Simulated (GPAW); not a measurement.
**Property calculation, with input and output: SnHF3**

The run: property calculation of SnHF3. Method and program: PBE/dzp, RKS, scalar-relativistic datasets (GPAW 26.7.0).

The geometry comes from this level: GFN2-xTB.

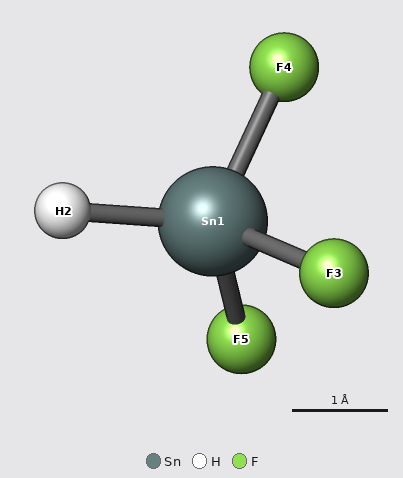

The structure as given in the input (ball-and-stick view, seen at a tilt; atoms are numbered from 1 in the order of the input). Sticks mark near contacts. Bond lengths as drawn: F–Sn 1.91 Å and H–Sn 1.67 Å.

## The input (sp.py)
```python
import numpy as np
from ase import Atoms
from ase.units import Debye
from gpaw import GPAW

atoms = Atoms("SnHFFF",
    positions=[[  0.001160,  -0.001910,   0.158480],
               [  0.011060,  -0.016900,   1.830520],
               [  1.723270,   0.009710,  -0.674170],
               [ -0.872260,   1.500970,  -0.641300],
               [ -0.863220,  -1.491870,  -0.673520]])
atoms.center(vacuum=4.5)

calc = GPAW(mode="lcao", basis="dzp", h=0.18, xc="PBE", maxiter=150, txt="-")
atoms.calc = calc

energy = atoms.get_potential_energy()
print(f"Energy                  {energy:.5f} eV")
forces = atoms.get_forces()
print("Forces (eV/Ang)")
for symbol, f in zip(atoms.symbols, forces):
    print(f'{symbol:2} {f[0]:9.4f} {f[1]:9.4f} {f[2]:9.4f}')
dipole = atoms.get_dipole_moment() / Debye
print(f"Dipole = {np.linalg.norm(dipole):.3f} D")
homo, lumo = calc.get_homo_lumo()
print(f"HOMO = {homo:.3f} eV")
print(f"LUMO                    {lumo:.3f} eV")
print(f"Gap: {lumo - homo:.3f} eV")
```

Command:
```bash
python3 -u sp.py | tee sp.out
```

## What the program printed
```
__  _  _
 | _ |_)|_||  |
 |__||  | ||/\| - 26.7.0

units:  Angstrom and eV
cores:  1
OpenMP: False

Versions:
  Python: 3.12.14
  ASE:    3.29.0
  Numpy:  2.5.5
  Scipy:  1.18.1
  Libxc:  7.0.0

        _gpaw.cpython-312-aarch64-linux-gnu.so

Input parameters:
  mode=LCAO(),
  basis={'default': 'dzp'},
  h=0.18,
  maxiter=150,
  xc=XC(name='PBE')
        .---------------------------.
       /|                           |
      / |                           |
     /  |                           |
    /   |                           |
   /    |                           |
  /     |                           |
 *      |                           |
 |      |                           |
 |      |        H                  |
 |      |                           |
 |      |       FSn                 |
 |      |             F             |
 |      |      F                    |
 |      .---------------------------.
 |     /                           /
 |    /                           /
 |   /                           /
 |  /                           /
 | /                           /
 |/                           /
 *---------------------------*

Atoms  # Å, Bohr magnetons
|   | symbol |        x |        y |        z |    initial magnetic moments |
|---|--------|----------|----------|----------|-----------------------------|
| 0 |     Sn | 5.373420 | 5.989960 | 5.332650 | ( 0.0000,  0.0000,  0.0000) |
| 1 |      H | 5.383320 | 5.974970 | 7.004690 | ( 0.0000,  0.0000,  0.0000) |
| 2 |      F | 7.095530 | 6.001580 | 4.500000 | ( 0.0000,  0.0000,  0.0000) |
| 3 |      F | 4.500000 | 7.492840 | 4.532870 | ( 0.0000,  0.0000,  0.0000) |
| 4 |      F | 4.509040 | 4.500000 | 4.500650 | ( 0.0000,  0.0000,  0.0000) |

Unit cell  # Å
| periodic |         x |         y |         z |   lengths |    angles |
|----------|-----------|-----------|-----------|-----------|-----------|
|       no | 11.595530 |  0.000000 |  0.000000 | 11.595530 | 90.000000 |
|       no |  0.000000 | 11.992840 |  0.000000 | 11.992840 | 90.000000 |
|       no |  0.000000 |  0.000000 | 11.504690 | 11.504690 | 90.000000 |

Number of symmetries: 1
Symmetry operations  # r_c * U_cc + t_c -> r_c
|   | kind |            matrix            |
|---|------|------------------------------|
| 0 |  E   |  1, 0, 0,  0, 1, 0,  0, 0, 1 |

BZ-sampling:
  Number of BZ points: 1
  Number of IBZ points: 1

  Monkhorst-Pack size: [1, 1, 1]
  Monkhorst-Pack shift: [0, 0, 0]

K-points  # in reciprocal-cell coordinates
|   |                                coordinates |     weight |
|---|--------------------------------------------|------------|
| 0 | (  0.00000000,   0.00000000,   0.00000000) | 1.00000000 |

basis functions: 67
Spin-components: 1 (collinear spins)
Bands:           22
Projectors:      24
Spin-degeneracy: 2
Datatype:        <class 'float'>

  Storage: CPU
  Wave functions: 11_792 bytes (11_792 per core)

Parallelization:
  kpt:    1
  domain: 1
  band:   1

Density:
  Valence electrons: 36.0
  Components: 1
  Grid points: [64 68 64]
  Charge: 0.0  # |e|

Potential:
  Grid points: [64 68 64]

species:
  Sn:
    name:    Tin
    Z:       50.0
    valence: 14
    core:    36
    charge:  0.0  # [|e|]
    file:    Sn.PBE.gz
    compensation charges:
      type: gauss
      rc: 0.38  # [Å]
      lmax: 2
    cutoffs:
      filter: 2.23  # [Å]
      core: 2.35  # [Å]
    projectors
    | kind |    occ | energy [eV] | rcut [Å] |
    |------|--------|-------------|----------|
    |   5s |  2.000 |     -10.538 |    1.201 |
    |   5p |  2.000 |      -3.696 |    1.270 |
    |   4d | 10.000 |     -25.845 |    1.185 |
    |    s |        |      16.674 |    1.201 |
    |    p |        |      23.515 |    1.270 |
    |    d |        |       1.367 |    1.185 |

    LCAO basis set for Sn:
      Name: dzp
      File: Sn.dzp.basis.gz
      Number of radial functions: 7
      Number of spherical harmonics: 23
        l=0, rc=7.1250 Bohr: 5s-sz confined orbital
        l=1, rc=9.5469 Bohr: 5p-sz confined orbital
        l=2, rc=4.0625 Bohr: 4d-sz confined orbital
        l=0, rc=4.1250 Bohr: 5s-dz split-valence wave
        l=1, rc=5.6719 Bohr: 5p-dz split-valence wave
        l=2, rc=2.5938 Bohr: 4d-dz split-valence wave
        l=2, rc=9.5469 Bohr: d-type Gaussian polarization
      Number of RI-basis functions 0

  H:
    name:    Hydrogen
    Z:       1.0
    valence: 1
    core:    0
    charge:  0.0  # [|e|]
    file:    H.PBE.gz
    compensation charges:
      type: gauss
      rc: 0.15  # [Å]
      lmax: 2
    cutoffs:
      filter: 0.85  # [Å]
      core: 0.53  # [Å]
    projectors
    | kind |    occ | energy [eV] | rcut [Å] |
    |------|--------|-------------|----------|
    |   1s |  1.000 |      -6.494 |    0.476 |
    |    s |        |      20.717 |    0.476 |
    |    p |        |       0.000 |    0.476 |

    LCAO basis set for H:
      Name: dzp
      File: H.dzp.basis.gz
      Number of radial functions: 3
      Number of spherical harmonics: 5
        l=0, rc=6.4219 Bohr: 1s-sz confined orbital
        l=0, rc=3.6094 Bohr: 1s-dz split-valence wave
        l=1, rc=6.4219 Bohr: p-type Gaussian polarization
      Number of RI-basis functions 0

  F:
    name:    Fluorine
    Z:       9.0
    valence: 7
    core:    2
    charge:  0.0  # [|e|]
    file:    F.PBE.gz
    compensation charges:
      type: gauss
      rc: 0.20  # [Å]
      lmax: 2
    cutoffs:
      filter: 1.14  # [Å]
      core: 0.74  # [Å]
    projectors
    | kind |    occ | energy [eV] | rcut [Å] |
    |------|--------|-------------|----------|
    |   2s |  2.000 |     -29.898 |    0.635 |
    |   2p |  5.000 |     -11.110 |    0.635 |
    |    s |        |      -2.687 |    0.635 |
    |    p |        |      16.102 |    0.635 |
    |    d |        |       0.000 |    0.635 |

    LCAO basis set for F:
      Name: dzp
      File: F.dzp.basis.gz
      Number of radial functions: 5
      Number of spherical harmonics: 13
        l=0, rc=3.8594 Bohr: 2s-sz confined orbital
        l=1, rc=4.8750 Bohr: 2p-sz confined orbital
        l=0, rc=2.0156 Bohr: 2s-dz split-valence wave
        l=1, rc=2.6094 Bohr: 2p-dz split-valence wave
        l=2, rc=4.8750 Bohr: d-type Gaussian polarization
      Number of RI-basis functions 0

Reference energy: -176165.425825  # eV

eigensolver:
  <gpaw.new.lcao.eigensolver.LCAOEigensolver object at 0xf505ac94ed20>
density mixing:
  MSR1-Mixer
  Pratt-step length: 0.05
  Maximum mixing coefficient: 0.75
  Old densities: 10
  SVD Regularization: 0.005
  Good broyden scale: 1.0
  Trust region scale: 1.0
  Backstep threshold: 4.0
  History deletion threshold: 6.0
  Fourier metric: weight=20.0, sigma=0.015

occupation numbers:
  # Zero width

FastPoissonSolver using
    Stencil: 6*3+1=19 point O(h^6) finite-difference Laplacian
    FFT axes: []
    FST axes: [np.int64(0), np.int64(2), np.int64(1)]

xc functional:
  name: PBE with 2 nearest neighbor stencil
interpolation: tri-quintic # 5. degree polynomial

        .---------------------------.
       /|                           |
      / |                           |
     /  |                           |
    /   |                           |
   /    |                           |
  /     |                           |
 *      |                           |
 |      |                           |
 |      |        H                  |
 |      |                           |
 |      |       FSn                 |
 |      |             F             |
 |      |      F                    |
 |      .---------------------------.
 |     /                           /
 |    /                           /
 |   /                           /
 |  /                           /
 | /                           /
 |/                           /
 *---------------------------*

Atoms  # Å, Bohr magnetons
|   | symbol |        x |        y |        z |    initial magnetic moments |
|---|--------|----------|----------|----------|-----------------------------|
| 0 |     Sn | 5.373420 | 5.989960 | 5.332650 | ( 0.0000,  0.0000,  0.0000) |
| 1 |      H | 5.383320 | 5.974970 | 7.004690 | ( 0.0000,  0.0000,  0.0000) |
| 2 |      F | 7.095530 | 6.001580 | 4.500000 | ( 0.0000,  0.0000,  0.0000) |
| 3 |      F | 4.500000 | 7.492840 | 4.532870 | ( 0.0000,  0.0000,  0.0000) |
| 4 |      F | 4.509040 | 4.500000 | 4.500650 | ( 0.0000,  0.0000,  0.0000) |

Unit cell  # Å
| periodic |         x |         y |         z |   lengths |    angles |
|----------|-----------|-----------|-----------|-----------|-----------|
|       no | 11.595530 |  0.000000 |  0.000000 | 11.595530 | 90.000000 |
|       no |  0.000000 | 11.992840 |  0.000000 | 11.992840 | 90.000000 |
|       no |  0.000000 |  0.000000 | 11.504690 | 11.504690 | 90.000000 |

Number of symmetries: 1
Symmetry operations  # r_c * U_cc + t_c -> r_c
|   | kind |            matrix            |
|---|------|------------------------------|
| 0 |  E   |  1, 0, 0,  0, 1, 0,  0, 0, 1 |

BZ-sampling:
  Number of BZ points: 1
  Number of IBZ points: 1

  Monkhorst-Pack size: [1, 1, 1]
  Monkhorst-Pack shift: [0, 0, 0]

K-points  # in reciprocal-cell coordinates
|   |                                coordinates |     weight |
|---|--------------------------------------------|------------|
| 0 | (  0.00000000,   0.00000000,   0.00000000) | 1.00000000 |

basis functions: 67
Spin-components: 1 (collinear spins)
Bands:           22
Projectors:      24
Spin-degeneracy: 2
Datatype:        <class 'float'>

  Storage: CPU
  Wave functions: 11_792 bytes (11_792 per core)

Parallelization:
  kpt:    1
  domain: 1
  band:   1

Density:
  Valence electrons: 36.0
  Components: 1
  Grid points: [64 68 64]
  Charge: 0.0  # |e|

Potential:
  Grid points: [64 68 64]

species:
  Sn:
    name:    Tin
    Z:       50.0
    valence: 14
    core:    36
    charge:  0.0  # [|e|]
    file:    Sn.PBE.gz
    compensation charges:
      type: gauss
      rc: 0.38  # [Å]
      lmax: 2
    cutoffs:
      filter: 2.23  # [Å]
      core: 2.35  # [Å]
    projectors
    | kind |    occ | energy [eV] | rcut [Å] |
    |------|--------|-------------|----------|
    |   5s |  2.000 |     -10.538 |    1.201 |
    |   5p |  2.000 |      -3.696 |    1.270 |
    |   4d | 10.000 |     -25.845 |    1.185 |
    |    s |        |      16.674 |    1.201 |
    |    p |        |      23.515 |    1.270 |
    |    d |        |       1.367 |    1.185 |

    LCAO basis set for Sn:
      Name: dzp
      File: Sn.dzp.basis.gz
      Number of radial functions: 7
      Number of spherical harmonics: 23
        l=0, rc=7.1250 Bohr: 5s-sz confined orbital
        l=1, rc=9.5469 Bohr: 5p-sz confined orbital
        l=2, rc=4.0625 Bohr: 4d-sz confined orbital
        l=0, rc=4.1250 Bohr: 5s-dz split-valence wave
        l=1, rc=5.6719 Bohr: 5p-dz split-valence wave
        l=2, rc=2.5938 Bohr: 4d-dz split-valence wave
        l=2, rc=9.5469 Bohr: d-type Gaussian polarization
      Number of RI-basis functions 0

  H:
    name:    Hydrogen
    Z:       1.0
    valence: 1
    core:    0
    charge:  0.0  # [|e|]
    file:    H.PBE.gz
    compensation charges:
      type: gauss
      rc: 0.15  # [Å]
      lmax: 2
    cutoffs:
      filter: 0.85  # [Å]
      core: 0.53  # [Å]
    projectors
    | kind |    occ | energy [eV] | rcut [Å] |
    |------|--------|-------------|----------|
    |   1s |  1.000 |      -6.494 |    0.476 |
    |    s |        |      20.717 |    0.476 |
    |    p |        |       0.000 |    0.476 |

    LCAO basis set for H:
      Name: dzp
      File: H.dzp.basis.gz
      Number of radial functions: 3
      Number of spherical harmonics: 5
        l=0, rc=6.4219 Bohr: 1s-sz confined orbital
        l=0, rc=3.6094 Bohr: 1s-dz split-valence wave
        l=1, rc=6.4219 Bohr: p-type Gaussian polarization
      Number of RI-basis functions 0

  F:
    name:    Fluorine
    Z:       9.0
    valence: 7
    core:    2
    charge:  0.0  # [|e|]
    file:    F.PBE.gz
    compensation charges:
      type: gauss
      rc: 0.20  # [Å]
      lmax: 2
    cutoffs:
      filter: 1.14  # [Å]
      core: 0.74  # [Å]
    projectors
    | kind |    occ | energy [eV] | rcut [Å] |
    |------|--------|-------------|----------|
    |   2s |  2.000 |     -29.898 |    0.635 |
    |   2p |  5.000 |     -11.110 |    0.635 |
    |    s |        |      -2.687 |    0.635 |
    |    p |        |      16.102 |    0.635 |
    |    d |        |       0.000 |    0.635 |

    LCAO basis set for F:
      Name: dzp
      File: F.dzp.basis.gz
      Number of radial functions: 5
      Number of spherical harmonics: 13
        l=0, rc=3.8594 Bohr: 2s-sz confined orbital
        l=1, rc=4.8750 Bohr: 2p-sz confined orbital
        l=0, rc=2.0156 Bohr: 2s-dz split-valence wave
        l=1, rc=2.6094 Bohr: 2p-dz split-valence wave
        l=2, rc=4.8750 Bohr: d-type Gaussian polarization
      Number of RI-basis functions 0

Reference energy: -176165.425825  # eV

eigensolver:
  <gpaw.new.lcao.eigensolver.LCAOEigensolver object at 0xf505aa526d20>
density mixing:
  MSR1-Mixer
  Pratt-step length: 0.05
  Maximum mixing coefficient: 0.75
  Old densities: 10
  SVD Regularization: 0.005
  Good broyden scale: 1.0
  Trust region scale: 1.0
  Backstep threshold: 4.0
  History deletion threshold: 6.0
  Fourier metric: weight=20.0, sigma=0.015

occupation numbers:
  # Zero width

FastPoissonSolver using
    Stencil: 6*3+1=19 point O(h^6) finite-difference Laplacian
    FFT axes: []
    FST axes: [np.int64(0), np.int64(2), np.int64(1)]

xc functional:
  name: PBE with 2 nearest neighbor stencil
interpolation: tri-quintic # 5. degree polynomial

Initialization done in: 4.596 s

convergence criteria:
- Maximum [total energy] change in last 3 cyles: 0.0005 eV / valence electron
- Maximum integral of absolute [dens]ity change: 0.0001 electrons / valence electron
- Maximum integral of absolute [eigenst]ate change: 4e-08 eV^2 / valence electron
maximum number of iterations: 150

SCF iterations
|iter     |     time |      energy | eigst |  dens |
|---------|----------|-------------|-------|-------|
|iter:   1| 00:00:05 |  -20.487928 |      c|       |
|iter:   2| 00:00:06 |  -19.983112 |      c| -1.04 |
|iter:   3| 00:00:06 |  -18.344082 |      c| -1.08 |
|iter:   4| 00:00:07 |  -18.295897 |      c| -1.53 |
|iter:   5| 00:00:08 |  -18.282553 |      c| -1.89 |
|iter:   6| 00:00:08 |  -18.282224c|      c| -2.67 |
|iter:   7| 00:00:09 |  -18.282212c|      c| -3.37 |
|iter:   8| 00:00:09 |  -18.282211c|      c| -4.01c|

Converged in 8 steps
SCF loop duration: 4.403 s (0.550 s/step)
Energy contributions relative to reference atoms: (reference = -176165.425825)

Energy contributions:
  Kinetic:          48.333442
  Coulomb:         -43.801613
  Zero:              0.702695
  External:          0.000000
  Xc:              -23.516736
  Entropy:           0.000000
  Spinorbit:         0.000000
  ----------------------------
  Free energy:     -18.282211
  Extrapolated:    -18.282211

dipole moment: (0.004901, -0.007884, 0.745445)  # |e|*Ang

Fermi level: -5.834
Eigenvalues  # (at kpt = [0.000, 0.000, 0.000])
| band index |      eig [eV] | occ [0-2] |
|------------|---------------|-----------|
|          0 |       -29.503 |     2.000 |
|        ... |               |           |
|         10 |       -10.499 |     2.000 |
|         11 |       -10.499 |     2.000 |
|         12 |        -9.202 |     2.000 |
|         13 |        -9.199 |     2.000 |
|         14 |        -8.995 |     2.000 |
|         15 |        -8.994 |     2.000 |
|         16 |        -8.936 |     2.000 |
|         17 |        -8.885 |     2.000 |
|         18 |        -2.782 |     0.000 |
|         19 |        -0.937 |     0.000 |
|         20 |        -0.933 |     0.000 |
|         21 |         1.918 |     0.000 |

Gap: 6.103 eV
Transition (v -> c):
  (s=0, k=0, n=17, [0.00, 0.00, 0.00]) -> (s=0, k=0, n=18, [0.00, 0.00, 0.00])
No difference between direct/indirect transitions
vacuum-level: 0.000  # V
Energy                  -18.28221 eV

Forces  # eV/Ang
|        x |        y |        z |
|----------|----------|----------|
| -0.02406 |  0.01080 | -0.12454 |  # Sn   0
|  0.00195 | -0.00722 |  0.47727 |  # H    1
|  0.53570 |  0.01029 | -0.12369 |  # F    2
| -0.32600 |  0.47014 | -0.03873 |  # F    3
| -0.30060 | -0.46809 | -0.11797 |  # F    4

Force computation time: 0.178  # s
Forces (eV/Ang)
Sn   -0.0241    0.0108   -0.1245
H     0.0019   -0.0072    0.4773
F     0.5357    0.0103   -0.1237
F    -0.3260    0.4701   -0.0387
F    -0.3006   -0.4681   -0.1180
Dipole = 3.581 D
HOMO = -8.885 eV
LUMO                    -2.782 eV
Gap: 6.103 eV
```

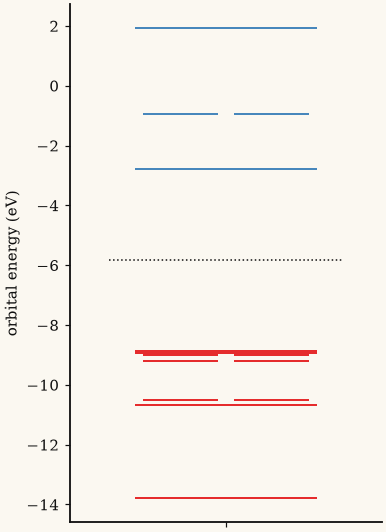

Orbital energies near the frontier; the dotted line parts filled from empty levels, and levels within 0.02 eV of each other stand side by side. Highest filled −8.89 eV, lowest empty −2.78 eV, 6.11 eV apart.

## Results in brief

```json
{"quantity": "outcome", "value": "converged"}
{"quantity": "energy relative to the program's reference atoms", "value": "−18.2822 eV"}
{"quantity": "basis functions", "value": "67"}
{"quantity": "largest force", "value": "0.573 eV/Å"}
{"quantity": "HOMO", "value": "−8.89 eV"}
{"quantity": "LUMO", "value": "−2.78 eV"}
{"quantity": "dipole moment", "value": "3.58 D"}
{"quantity": "hardware", "value": "1 thread of Arm Neoverse V1, 24 GiB of memory available, shared host"}
{"quantity": "wall time", "value": "9.8 s"}
{"quantity": "peak memory", "value": "0.68 GiB"}
```
